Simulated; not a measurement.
# NaRh2: one candidate structure, part 2 of 4

Where does NaRh2 go from the start given, TbCd2 type (P6/mmm, No. 191)?

DFT PBE, scalar-relativistic, plane waves, PAW. Earlier steps stand in the parts before.

### Step 3. Coarse relaxation

Contents of input.yaml:

```yaml
crystal:
  lattice:
    - [4.1307022238, 0.0, 0.0]
    - [-2.0653511119, 3.5772930613, 0.0]
    - [0.0, 0.0, 2.9053880665]
  atoms:
    - { symbol: Na, position: [0.0, 0.0, 0.0] }
    - { symbol: Rh, position: [0.3333333333, 0.6666666667, 0.5] }
    - { symbol: Rh, position: [0.6666666667, 0.3333333333, 0.5] }
basis:
  ecutwfc: 420
kpoints:
  mp_grid: { grid: [6, 6, 6] }
hamiltonian:
  xc: pbe
scf:
  occupations: { method: gaussian, width: 0.1 }
  lower_state_search: "off"
output:
  forces: true
  stress: true
  eigenvalues: true
relax:
  adjacent_minimum: "off"
  f_tol: 0.04
  max_steps: 70
  cell: { stress_tol: 0.4 }
```

Run with:

```bash
$ dft run input.yaml --threads 1 --pin off --max-ram 2560MiB --backend cpu --events-out ev --progress --plain --runs-dir out
```

What it wrote:

```text
Warning: RAYON_NUM_THREADS=1 ignored (pool sized by the plan → 1); use --threads N
Engine: dft, x86_64-unknown-linux-gnu
Pseudopotentials: kind: paw
Pseudopotential: Na, paw, valence charge 9, recommended cutoff 420 eV (normal), Na.paw
Pseudopotential: Rh, paw, valence charge 17, recommended cutoff 420 eV (normal), Rh.paw
Functional definition: PBE
  parameter kappa = 0.804
  parameter beta = 0.06672455060314922
  exchange = pbe_x(kappa = kappa, mu = beta*pi^2/3)
  correlation = pbe_c(beta = beta)
Crystal: 3 atoms, lattice volume = 42.932 Å³
Basis set: ecut = 420 eV, 825 PW (Γ), exchange–correlation on 60×60×40 points (8 copies of the dense FFT grid, shifted against one another)
Bands: 26, of which v1, the nominal top of the filled ones, is band 22 counted from 1 (21 counted from 0)
Symmetry: 24 space group operations
Space group: P6/mmm (ITA 191), of the structure as read, at distance tolerance 3.5e-5 Å
k-points: 28 of 216
Non-local potential: Na, projectors of the file, l = 0: 3, l = 1: 2, l = 2: 1
Non-local potential: Rh, projectors of the file, l = 0: 3, l = 1: 2, l = 2: 2, l = 3: 1
PAW form: soft (Blöchl's): semilocal exchange-correlation on the pseudo side does not see the compensation charge
PAW one-centre angular grid: Na, 110 points (default); XC on 64 Gauss nodes
PAW one-centre angular grid: Rh, 590 points (default); XC on 64 Gauss nodes
Initial density: superposition of atomic densities (neutral atoms: chi_scale 0, normalization atom), corrected by the library's trained network
Initial wavefunctions: pseudopotential atomic-orbital guess
Functional: x = pbe(κ = 0.804, μ = 0.2195149727645171), c = pbe(β = 0.06672455060314922)
SCF iter   1: F=—  HF=-14290.119342 eV  |F-HF|=—  |Δ(HF+E_count)|=         —  Δρ=7.57e-3  dr2=9.41e-3  ethr=1.77e-3  ⟨swp⟩=5.2  Hψ=2731  notcnv=0
preconditioner: auto → none  [metal: Δε(μ)=0.025 eV  Ē_g=11.419 eV  σ=0.100 eV  W_gap=0.14  n_scr=8 (ndim 8)  ℏωp=28.3 eV  f_vac=0.000  D(μ)=3.79/eV (n_scr^D=44)  sad-step TF]
SCF iter   2: F=—  HF=-14290.121089 eV  |F-HF|=—  |Δ(HF+E_count)|=   1.75e-3  Δρ=3.81e-3  dr2=2.97e-3  ethr=2.19e-5  ⟨swp⟩=2.0  Hψ=1146  notcnv=0
SCF iter   3: F=—  HF=-14290.121116 eV  |F-HF|=—  |Δ(HF+E_count)|=   2.65e-5  Δρ=8.63e-4  dr2=1.55e-4  ethr=6.90e-6  ⟨swp⟩=2.2  Hψ=1018  notcnv=0
SCF iter   4: F=—  HF=-14290.121101 eV  |F-HF|=—  |Δ(HF+E_count)|=   1.48e-5  Δρ=2.52e-4  dr2=1.26e-5  ethr=3.61e-7  ⟨swp⟩=2.6  Hψ=1295  notcnv=0
SCF iter   5: F=—  HF=-14290.121104 eV  |F-HF|=—  |Δ(HF+E_count)|=   3.19e-6  Δρ=7.58e-5  dr2=1.82e-6  ethr=2.92e-8  ⟨swp⟩=2.7  Hψ=1386  notcnv=0
SCF iter   6: F=-14290.121104 eV  HF=-14290.121104 eV  |F-HF|=7.32e-9  |Δ(HF+E_count)|=   4.21e-8  Δρ=1.30e-5  dr2=5.26e-8  ethr=2.33e-10  ⟨swp⟩=3.9  Hψ=3088  notcnv=0
SCF 1 converged in 6 iterations: F = -14290.121104 eV  dr2 = 5.26e-8
relax step   1: F+E_penalty+E_count = -14290.12110431 eV  Δ(F+E_penalty+E_count) = +0.000e0 eV  max|allowed force component| = 8.327e-17 eV/Å  Δτ_max = 0.0000 Å  P = +24.818 GPa  Ω = 42.932 Å³  (6 SCF iters, dr2 threshold 1.00e-7 eV, accepted)
Crystal: 3 atoms, lattice volume = 47.196 Å³
Basis set: ecut = 420 eV, 927 PW (Γ), exchange–correlation on 60×60×40 points (8 copies of the dense FFT grid, shifted against one another)
Initial density: handed on by an earlier stage of this run
Initial wavefunctions: those handed on with the density
iter 1 solved again at ethr=6.36e-5 eV; its pass at ethr=3.10e-3 eV (dr2=2.73e-2 eV) is discarded
SCF iter   1: F=—  HF=-14290.700769 eV  |F-HF|=—  |Δ(HF+E_count)|=         —  Δρ=7.78e-3  dr2=2.80e-2  ethr=6.36e-5  ⟨swp⟩=1.0  Hψ=4038  notcnv=0
preconditioner: auto → none  [metal: Δε(μ)=0.040 eV  Ē_g=10.776 eV  σ=0.100 eV  W_gap=0.22  n_scr=8 (ndim 8)  ℏωp=27.0 eV  f_vac=0.000  D(μ)=4.14/eV (n_scr^D=44)]
SCF iter   2: F=—  HF=-14290.695979 eV  |F-HF|=—  |Δ(HF+E_count)|=   4.79e-3  Δρ=2.96e-3  dr2=2.89e-3  ethr=6.36e-5  ⟨swp⟩=2.5  Hψ=1113  notcnv=0
SCF iter   3: F=—  HF=-14290.695627 eV  |F-HF|=—  |Δ(HF+E_count)|=   3.53e-4  Δρ=6.99e-4  dr2=1.88e-4  ethr=6.72e-6  ⟨swp⟩=2.1  Hψ=886  notcnv=0
SCF iter   4: F=—  HF=-14290.695630 eV  |F-HF|=—  |Δ(HF+E_count)|=   3.23e-6  Δρ=9.33e-5  dr2=1.57e-6  ethr=4.38e-7  ⟨swp⟩=2.0  Hψ=980  notcnv=0
iter 5 did not close the SCF: its close was put off for the readings that it lacked (scf_convergence_deferred on its scf_iter line)
SCF iter   5: F=-14290.695630 eV  HF=-14290.695630 eV  |F-HF|=2.96e-8  |Δ(HF+E_count)|=   5.14e-7  Δρ=2.14e-5  dr2=8.47e-8  ethr=3.65e-9  ⟨swp⟩=2.1  Hψ=1288  notcnv=0
SCF iter   6: F=-14290.695630 eV  HF=-14290.695630 eV  |F-HF|=1.91e-9  |Δ(HF+E_count)|=   2.56e-9  Δρ=5.55e-6  dr2=4.97e-9  ethr=1.97e-10  ⟨swp⟩=1.4  Hψ=2385  notcnv=0
SCF 2 converged in 6 iterations: F = -14290.695630 eV  dr2 = 4.97e-9
relax step   2: F+E_penalty+E_count = -14290.69563041 eV  Δ(F+E_penalty+E_count) = -5.745e-1 eV  max|allowed force component| = 2.718e-17 eV/Å  Δτ_max = 0.0000 Å  P = +5.329 GPa  Ω = 47.196 Å³  energy of the carried Pulay correction = -2.322e-3 eV  (6 SCF iters, dr2 threshold 3.00e-7 eV, accepted)
Crystal: 3 atoms, lattice volume = 47.500 Å³
Basis set: ecut = 420 eV, 939 PW (Γ), exchange–correlation on 60×60×40 points (8 copies of the dense FFT grid, shifted against one another)
iter 1 solved again at ethr=1.53e-5 eV; its pass at ethr=3.10e-3 eV (dr2=6.59e-3 eV) is discarded
SCF iter   1: F=—  HF=-14290.850232 eV  |F-HF|=—  |Δ(HF+E_count)|=         —  Δρ=7.15e-3  dr2=6.39e-3  ethr=1.53e-5  ⟨swp⟩=1.3  Hψ=4118  notcnv=0
preconditioner: auto → none  [metal: Δε(μ)=0.041 eV  Ē_g=10.777 eV  σ=0.100 eV  W_gap=0.23  n_scr=8 (ndim 8)  ℏωp=26.9 eV  f_vac=0.000  D(μ)=4.52/eV (n_scr^D=56)]
SCF iter   2: F=—  HF=-14290.850052 eV  |F-HF|=—  |Δ(HF+E_count)|=   1.80e-4  Δρ=2.32e-3  dr2=6.62e-4  ethr=1.49e-5  ⟨swp⟩=1.6  Hψ=1027  notcnv=0
SCF iter   3: F=—  HF=-14290.850291 eV  |F-HF|=—  |Δ(HF+E_count)|=   2.39e-4  Δρ=7.94e-4  dr2=7.51e-5  ethr=1.54e-6  ⟨swp⟩=1.0  Hψ=728  notcnv=0
SCF iter   4: F=—  HF=-14290.850338 eV  |F-HF|=—  |Δ(HF+E_count)|=   4.62e-5  Δρ=6.61e-5  dr2=5.29e-7  ethr=1.75e-7  ⟨swp⟩=1.9  Hψ=1085  notcnv=0
iter 5 did not close the SCF: its close was put off for the readings that it lacked (scf_convergence_deferred on its scf_iter line)
SCF iter   5: F=-14290.850338 eV  HF=-14290.850338 eV  |F-HF|=2.43e-9  |Δ(HF+E_count)|=   3.49e-7  Δρ=1.46e-5  dr2=4.96e-8  ethr=1.23e-9  ⟨swp⟩=2.5  Hψ=1316  notcnv=0
SCF iter   6: F=-14290.850338 eV  HF=-14290.850338 eV  |F-HF|=5.02e-10  |Δ(HF+E_count)|=   1.97e-8  Δρ=2.03e-6  dr2=5.85e-10  ethr=1.15e-10  ⟨swp⟩=2.0  Hψ=2234  notcnv=0
SCF 3 converged in 6 iterations: F = -14290.850338 eV  dr2 = 5.85e-10
relax step   3: F+E_penalty+E_count = -14290.85033793 eV  Δ(F+E_penalty+E_count) = -1.547e-1 eV  max|allowed force component| = 7.556e-17 eV/Å  Δτ_max = 0.0000 Å  P = +1.783 GPa  Ω = 47.500 Å³  energy of the carried Pulay correction = -2.752e-3 eV  (6 SCF iters, dr2 threshold 3.00e-7 eV, accepted)
Crystal: 3 atoms, lattice volume = 47.495 Å³
iter 1 solved again at ethr=6.25e-6 eV; its pass at ethr=3.10e-3 eV (dr2=2.69e-3 eV) is discarded
SCF iter   1: F=—  HF=-14290.870263 eV  |F-HF|=—  |Δ(HF+E_count)|=         —  Δρ=4.44e-3  dr2=2.20e-3  ethr=6.25e-6  ⟨swp⟩=2.1  Hψ=4061  notcnv=0
preconditioner: auto → none  [metal: Δε(μ)=0.044 eV  Ē_g=10.788 eV  σ=0.100 eV  W_gap=0.24  n_scr=8 (ndim 8)  ℏωp=26.9 eV  f_vac=0.000  D(μ)=4.69/eV (n_scr^D=56)]
SCF iter   2: F=—  HF=-14290.870146 eV  |F-HF|=—  |Δ(HF+E_count)|=   1.17e-4  Δρ=1.34e-3  dr2=2.72e-4  ethr=5.12e-6  ⟨swp⟩=1.0  Hψ=728  notcnv=0
SCF iter   3: F=—  HF=-14290.870182 eV  |F-HF|=—  |Δ(HF+E_count)|=   3.57e-5  Δρ=5.00e-4  dr2=3.18e-5  ethr=6.33e-7  ⟨swp⟩=1.1  Hψ=743  notcnv=0
SCF iter   4: F=—  HF=-14290.870185 eV  |F-HF|=—  |Δ(HF+E_count)|=   3.09e-6  Δρ=5.75e-5  dr2=3.65e-7  ethr=7.41e-8  ⟨swp⟩=2.4  Hψ=1287  notcnv=0
iter 5 did not close the SCF: its close was put off for the readings that it lacked (scf_convergence_deferred on its scf_iter line)
SCF iter   5: F=-14290.870185 eV  HF=-14290.870185 eV  |F-HF|=4.38e-9  |Δ(HF+E_count)|=   2.49e-7  Δρ=8.86e-6  dr2=1.42e-8  ethr=8.50e-10  ⟨swp⟩=2.1  Hψ=1215  notcnv=0
SCF iter   6: F=-14290.870185 eV  HF=-14290.870185 eV  |F-HF|=2.04e-10  |Δ(HF+E_count)|=  6.00e-10  Δρ=1.61e-6  dr2=6.40e-10  ethr=3.31e-11  ⟨swp⟩=1.4  Hψ=2149  notcnv=0
SCF 4 converged in 6 iterations: F = -14290.870185 eV  dr2 = 6.40e-10
relax step   4: F+E_penalty+E_count = -14290.87018511 eV  Δ(F+E_penalty+E_count) = -1.985e-2 eV  max|allowed force component| = 3.701e-17 eV/Å  Δτ_max = 0.0000 Å  P = +1.077 GPa  Ω = 47.495 Å³  energy of the carried Pulay correction = -2.906e-3 eV  (6 SCF iters, dr2 threshold 3.00e-7 eV, accepted)
Crystal: 3 atoms, lattice volume = 48.135 Å³
iter 1 solved again at ethr=3.31e-6 eV; its pass at ethr=3.10e-3 eV (dr2=1.42e-3 eV) is discarded
SCF iter   1: F=—  HF=-14290.871703 eV  |F-HF|=—  |Δ(HF+E_count)|=         —  Δρ=1.62e-3  dr2=1.50e-3  ethr=3.31e-6  ⟨swp⟩=1.7  Hψ=3431  notcnv=0
preconditioner: auto → none  [metal: Δε(μ)=0.052 eV  Ē_g=10.713 eV  σ=0.100 eV  W_gap=0.28  n_scr=8 (ndim 8)  ℏωp=26.8 eV  f_vac=0.000  D(μ)=4.85/eV (n_scr^D=68)]
SCF iter   2: F=—  HF=-14290.871400 eV  |F-HF|=—  |Δ(HF+E_count)|=   3.04e-4  Δρ=4.29e-4  dr2=9.13e-5  ethr=3.31e-6  ⟨swp⟩=2.1  Hψ=960  notcnv=0
SCF iter   3: F=—  HF=-14290.871371 eV  |F-HF|=—  |Δ(HF+E_count)|=   2.92e-5  Δρ=1.47e-4  dr2=8.56e-6  ethr=2.12e-7  ⟨swp⟩=2.0  Hψ=857  notcnv=0
iter 4 did not close the SCF: its close was put off for the readings that it lacked (scf_convergence_deferred on its scf_iter line)
SCF iter   4: F=-14290.871369 eV  HF=-14290.871369 eV  |F-HF|=1.14e-8  |Δ(HF+E_count)|=   1.46e-6  Δρ=2.21e-5  dr2=1.19e-7  ethr=1.99e-8  ⟨swp⟩=2.0  Hψ=964  notcnv=0
iter 5 did not close the SCF: its close was put off for the readings that it lacked (scf_convergence_deferred on its scf_iter line)
SCF iter   5: F=-14290.871369 eV  HF=-14290.871369 eV  |F-HF|=1.24e-10  |Δ(HF+E_count)|=   1.49e-8  Δρ=7.87e-6  dr2=1.17e-8  ethr=2.77e-10  ⟨swp⟩=2.5  Hψ=1290  notcnv=0
SCF iter   6: F=-14290.871369 eV  HF=-14290.871369 eV  |F-HF|=4.37e-11  |Δ(HF+E_count)|=   2.21e-9  Δρ=1.43e-6  dr2=4.03e-10  ethr=2.71e-11  ⟨swp⟩=1.4  Hψ=2144  notcnv=0
SCF 5 converged in 6 iterations: F = -14290.871369 eV  dr2 = 4.03e-10
relax step   5: F+E_penalty+E_count = -14290.87136922 eV  Δ(F+E_penalty+E_count) = -1.184e-3 eV  max|allowed force component| = 9.252e-17 eV/Å  Δτ_max = 0.0000 Å  P = -0.485 GPa  Ω = 48.135 Å³  energy of the carried Pulay correction = -3.193e-3 eV  (6 SCF iters, dr2 threshold 3.00e-7 eV, accepted)
Crystal: 3 atoms, lattice volume = 47.942 Å³
iter 1 solved again at ethr=2.79e-7 eV; its pass at ethr=3.10e-3 eV (dr2=1.20e-4 eV) is discarded
SCF iter   1: F=—  HF=-14290.871801 eV  |F-HF|=—  |Δ(HF+E_count)|=         —  Δρ=4.56e-4  dr2=1.39e-4  ethr=2.79e-7  ⟨swp⟩=2.0  Hψ=3311  notcnv=0
preconditioner: auto → none  [metal: Δε(μ)=0.053 eV  Ē_g=10.743 eV  σ=0.100 eV  W_gap=0.28  n_scr=8 (ndim 8)  ℏωp=26.8 eV  f_vac=0.000  D(μ)=4.73/eV (n_scr^D=56)]
SCF iter   2: F=—  HF=-14290.871763 eV  |F-HF|=—  |Δ(HF+E_count)|=   3.87e-5  Δρ=1.29e-4  dr2=8.33e-6  ethr=2.79e-7  ⟨swp⟩=2.1  Hψ=962  notcnv=0
SCF iter   3: F=—  HF=-14290.871760 eV  |F-HF|=—  |Δ(HF+E_count)|=   2.32e-6  Δρ=3.91e-5  dr2=7.80e-7  ethr=1.94e-8  ⟨swp⟩=2.1  Hψ=859  notcnv=0
iter 4 did not close the SCF: its close was put off for the readings that it lacked (scf_convergence_deferred on its scf_iter line)
SCF iter   4: F=-14290.871760 eV  HF=-14290.871760 eV  |F-HF|=2.11e-9  |Δ(HF+E_count)|=   1.72e-7  Δρ=6.82e-6  dr2=8.42e-9  ethr=1.81e-9  ⟨swp⟩=2.0  Hψ=961  notcnv=0
iter 5 did not close the SCF: its close was put off for the readings that it lacked (scf_convergence_deferred on its scf_iter line)
SCF iter   5: F=-14290.871760 eV  HF=-14290.871760 eV  |F-HF|=1.55e-9  |Δ(HF+E_count)|=  6.11e-10  Δρ=2.34e-6  dr2=1.16e-9  ethr=1.96e-11  ⟨swp⟩=2.4  Hψ=1344  notcnv=0
SCF iter   6: F=-14290.871760 eV  HF=-14290.871760 eV  |F-HF|=5.46e-11  |Δ(HF+E_count)|=  7.75e-10  Δρ=6.23e-7  dr2=6.96e-11  ethr=2.70e-12  ⟨swp⟩=1.0  Hψ=1875  notcnv=0
SCF 6 converged in 6 iterations: F = -14290.871760 eV  dr2 = 6.96e-11
relax step   6: F+E_penalty+E_count = -14290.87176016 eV  Δ(F+E_penalty+E_count) = -3.909e-4 eV  max|allowed force component| = 1.850e-17 eV/Å  Δτ_max = 0.0000 Å  P = -0.009 GPa  Ω = 47.942 Å³  energy of the carried Pulay correction = -3.102e-3 eV  (6 SCF iters, dr2 threshold 3.00e-7 eV, accepted)
Basis set: ecut = 420 eV, 939 PW (Γ), exchange–correlation on 64×64×40 points (8 copies of the dense FFT grid, shifted against one another)
Initial wavefunctions: pseudopotential atomic-orbital guess (no wavefunctions were taken with the density)
iter 1 solved again at ethr=2.45e-7 eV; its pass at ethr=3.10e-3 eV (dr2=1.05e-4 eV) is discarded
SCF iter   1: F=—  HF=-14290.871008 eV  |F-HF|=—  |Δ(HF+E_count)|=         —  Δρ=1.99e-3  dr2=6.59e-5  ethr=2.45e-7  ⟨swp⟩=3.0  Hψ=4432  notcnv=0
preconditioner: auto → none  [metal: Δε(μ)=0.055 eV  Ē_g=10.741 eV  σ=0.100 eV  W_gap=0.30  n_scr=8 (ndim 8)  ℏωp=26.8 eV  f_vac=0.000  D(μ)=4.76/eV (n_scr^D=56)]
SCF iter   2: F=—  HF=-14290.876368 eV  |F-HF|=—  |Δ(HF+E_count)|=   5.36e-3  Δρ=9.96e-4  dr2=1.51e-5  ethr=1.53e-7  ⟨swp⟩=2.0  Hψ=991  notcnv=0
SCF iter   3: F=—  HF=-14290.877919 eV  |F-HF|=—  |Δ(HF+E_count)|=   1.55e-3  Δρ=3.11e-4  dr2=1.67e-6  ethr=3.51e-8  ⟨swp⟩=2.1  Hψ=931  notcnv=0
SCF iter   4: F=—  HF=-14290.878084 eV  |F-HF|=—  |Δ(HF+E_count)|=   1.66e-4  Δρ=2.20e-5  dr2=7.89e-8  ethr=3.89e-9  ⟨swp⟩=2.6  Hψ=1234  notcnv=0
iter 5 did not close the SCF: its close was put off for the readings that it lacked (scf_convergence_deferred on its scf_iter line)
SCF iter   5: F=-14290.878084 eV  HF=-14290.878084 eV  |F-HF|=7.64e-11  |Δ(HF+E_count)|=   1.26e-8  Δρ=2.33e-6  dr2=1.70e-9  ethr=1.83e-10  ⟨swp⟩=2.7  Hψ=1340  notcnv=0
SCF iter   6: F=-14290.878084 eV  HF=-14290.878084 eV  |F-HF|=3.20e-10  |Δ(HF+E_count)|=  2.07e-10  Δρ=1.29e-6  dr2=3.16e-10  ethr=3.95e-12  ⟨swp⟩=2.0  Hψ=2658  notcnv=0
SCF 7 converged in 6 iterations: F = -14290.878084 eV  dr2 = 3.16e-10
relax step   7: F+E_penalty+E_count = -14290.87808442 eV  Δ(F+E_penalty+E_count) = -6.324e-3 eV  max|allowed force component| = 1.234e-17 eV/Å  Δτ_max = 0.0000 Å  P = +0.261 GPa  Ω = 47.942 Å³  stress off target by 3.90e-1 GPa  SCF on the basis re-selected at this cell (its energy is not comparable with the rows above)  (6 SCF iters)
basis re-selected at this cell: Δ(F+E_penalty+E_count) = -6.324e-3 eV, ΔP = +0.270 GPa vs the last step (what re-selecting the basis moved, of the pressure what is left beyond the Pulay correction that the steps carried, after the strain that the cell walked since its last selection, with what the two solves' SCF thresholds leave and, on support functions, any second-order correction that the steps lacked; it is no measure of the basis error at this ecutwfc). The dense FFT grid was sized anew with the basis: this SCF ran on 32×32×20 points, the steps before it on 30×30×20, so part of this shift can come from that change (see relax.cell in the input reference). This SCF's stress stands 3.90e-1 GPa from its target on what of the cell is left free (relax.cell.stress_tol is 4.00e-1 GPa) and its largest allowed force component is 1.23e-17 eV/Å (relax.f_tol is 4.00e-2 eV/Å): within both
SCF converged after 6 iterations
Free energy (F): -14290.878084 eV
Harris-Foulkes:  -14290.878084 eV  (|F-HF|=3.20e-10)
Internal energy: -14290.854349 eV  (E = F + TS)
E sigma→0 (E₀):  -14290.866216 eV
Entropy (-TS):   -0.023736 eV (-7.912 meV/atom)
Fermi energy:    14.000633 eV
--- Per-component energies (eV) ---
  E_band       = -541.337789
  E_kinetic    = 1267.488054
  E_local      = -5027.715492  (includes V_loc(G=0)·N_el)
  E_nonlocal   = 830.396244
  E_hartree    = 1789.078359
  E_xc         = -481.026133
  E_vxc        = -604.719247  (∫ρ·V_xc dr)
  E_paw        = -7438.946909  (= ΣΔE_a)
  E_vpaw       = -584.945548  (= ΣTr[D̂ρ^β])
  E_aug_tail   = 0.001702  (compensation charges beyond the density's cutoff)
  E_ewald      = -5230.130173
  E_smearing   = -0.023736  (= −TS)
  E_closure    = -0.000000  (closes the sum)
  Σ components = -14290.878084   (vs F -14290.878084, Δ=0.00e0)
--- Forces (eV/Å), atoms counted from 1 ---
  atom   1  Na     0.00000000    -0.00000000     0.00000000
  atom   2  Rh    -0.00000000    -0.00000000     0.00000000
  atom   3  Rh     0.00000000     0.00000000     0.00000000
  max |Σ_I F_I| component: 1.85e-17 eV/Å
--- Stress (GPa, compression-positive) ---
        0.390230       0.000000       0.000000
       -0.000000       0.390230       0.000000
        0.000000       0.000000       0.002389
  P = ⅓ Tr σ = 0.2609 GPa (2.609 kbar)
--- Band table (eV; the first three rows and the last of 28) ---
  k-point 0: bands = ["-64.0197", "-63.9379", "-37.0040", "-32.0707", "-32.0707", "-31.7240", "-31.7240", "-31.6958", "-31.6272", "-8.9342", "-8.9342", "-8.8157", "8.2265", "10.0816", "11.0627", "11.6355", "11.6355", "11.7178", "11.7178", "13.1522", "13.1522", "14.3064", "14.3064", "18.9131", "18.9131", "22.0287"]
  k-point 1: bands = ["-64.0108", "-63.9294", "-36.9945", "-32.0607", "-32.0607", "-31.7901", "-31.7162", "-31.7160", "-31.7160", "-8.9210", "-8.9210", "-8.9109", "8.8838", "10.6390", "11.6063", "11.6063", "11.7494", "11.7494", "11.9749", "12.5096", "12.5096", "13.8347", "13.8347", "20.1800", "20.1800", "22.3378"]
  k-point 2: bands = ["-63.9931", "-63.9124", "-36.9755", "-32.0407", "-32.0407", "-31.9757", "-31.8916", "-31.6998", "-31.6998", "-9.0977", "-8.8945", "-8.8945", "10.1106", "10.8359", "10.8359", "12.0235", "12.0235", "12.2416", "12.2416", "12.4343", "12.9792", "12.9792", "14.1899", "20.4889", "22.6770", "22.6770"]
  k-point 27: bands = ["-63.9441", "-63.9441", "-36.9656", "-32.0694", "-32.0229", "-32.0229", "-31.8620", "-31.8620", "-31.6520", "-9.1859", "-8.8834", "-8.8834", "9.8032", "10.7002", "11.0254", "11.0254", "11.6514", "11.6514", "13.0629", "14.2115", "14.2115", "14.9200", "17.7420", "18.4896", "18.4896", "19.3935"]
--- Relaxed structure (6 steps of the walk, 6 accepted, 1 SCFs on fresh bases) ---
  F+E_penalty+E_count = -14290.87808442 eV   max|allowed force component| = 1.234e-17 eV/Å   (the final SCF, on the basis selected at the relaxed cell)
  cell:  # Å, volume = 47.9416 Å³
    - [4.52439707338789, -9.087899445780304e-34, 0.0]
    - [-2.262198536693945, 3.91824280236188, 0.0]
    - [0.0, 0.0, 2.70433481124228]
  atoms:
    - { symbol: Na, position: [4.5458317199127583e-35, -5.608086871921021e-35, 0.0] }
    - { symbol: Rh, position: [0.3333333333333333, 0.6666666666666666, 0.49999999999999994] }
    - { symbol: Rh, position: [0.6666666666666666, 0.3333333333333333, 0.49999999999999994] }
```

It took 6.8 s on 1 thread of Intel Xeon 6975P-C (Granite Rapids), shared host; peak memory 0.38 GiB.

Step by step:

```csv
step,E - E(step 1) (eV/cell),largest force component (eV/Å),pressure (GPa),volume (Å³)
1,0.0000,0.0000,24.82,42.93
2,-0.5745,0.0000,5.33,47.20
3,-0.7292,0.0000,1.78,47.50
4,-0.7491,0.0000,1.08,47.50
5,-0.7503,0.0000,-0.49,48.14
6,-0.7507,0.0000,-0.01,47.94
7,-0.7570,0.0000,0.26,47.94
```

Step 1 is the start. Step 7 repeats the geometry before it on a plane-wave basis chosen anew for that cell, so its energy need not be comparable with the rows above.

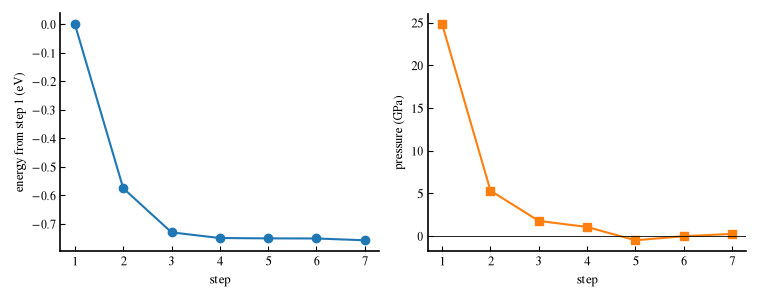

Energy and pressure along the relaxation.

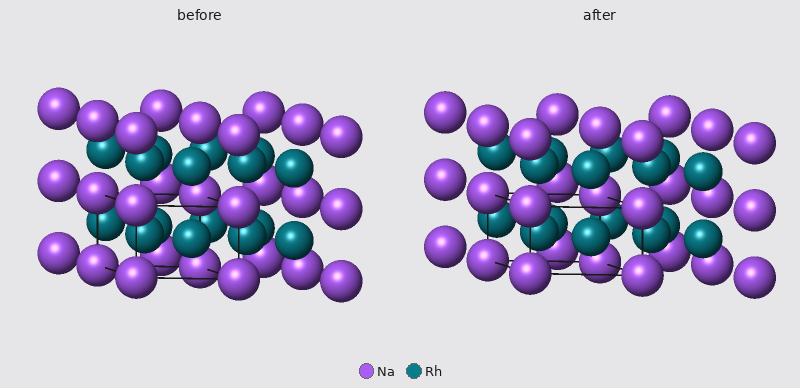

The structure before (left) and after (right) the relaxation, drawn at the same scale.

|  | before | after | change |
| --- | --- | --- | --- |
| a (Å) | 4.131 | 4.524 | +9.5 % |
| b (Å) | 4.131 | 4.524 | +9.5 % |
| c (Å) | 2.905 | 2.704 | -6.9 % |
| volume (Å³/atom) | 14.31 | 15.98 | +11.7 % |
| shortest distance (Å) | 2.385 | 2.612 | +9.5 % |
| space group (0.01 Å) | P6/mmm | P6/mmm | same |

The run keeps the 24 symmetry operations of the start, so it could not have lowered the symmetry.

(Continued in part 3 of 4.)
